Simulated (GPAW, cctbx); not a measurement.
# MnO: does the functional change the density? PBE, LDA and SCAN

MnO, hexagonal, space group P6₃mc (No. 186), with a = 3.448 Å and c = 5.436 Å. The same cell was run with PBE, LDA and SCAN in GPAW, and the bars show how far three structure factors of the conventional cell lie from those by PBE. The cell and the atoms were relaxed with PBE first. The run is spin-polarised and started ferromagnetic. Core electrons are frozen as in free atoms, for SCAN as in those by PBE.

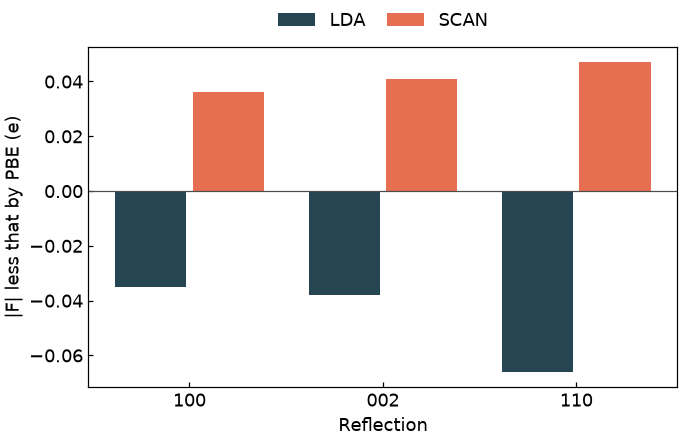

| functional | F(100) (e) | F(002) (e) | F(110) (e) |
| --- | --- | --- | --- |
| PBE | 26.710 | 42.686 | 40.825 |
| LDA | 26.675 | 42.648 | 40.759 |
| SCAN | 26.746 | 42.727 | 40.872 |

The largest difference is −0.066 e, by LDA on 110. For comparison, bonding itself changes |F| of 110 by 0.341 e with PBE, so the choice of functional is a small correction to it. Whether MnO takes this structure at room conditions isn't tested here.

Values given without a source come from calculations.

Run times and hardware (MnO), on shared hosts:

| program | run | level | atoms | k-mesh | cutoff | hardware | runs | wall time |
| --- | --- | --- | --- | --- | --- | --- | --- | --- |
| GPAW | SCF and density | PBE, spin-polarised | 4 | 6×6×4 | 550 eV | 4 MPI ranks of Arm Neoverse N1 | 1 | 31 s |
| cctbx | structure factors | – | – | – | – | 1 thread of Arm Neoverse N1 | 3 | 0.44 to 0.54 s each |
| GPAW | SCF and density | LDA, spin-polarised | 4 | 6×6×4 | 550 eV | 4 MPI ranks of Arm Neoverse N1 | 1 | 29 s |
| GPAW | SCF and density | SCAN, spin-polarised | 4 | 6×6×4 | 550 eV | 4 MPI ranks of Arm Neoverse N1 | 1 | 74 s |

Each time is that of one step. Some steps read the files of earlier runs, which need not all be listed here.
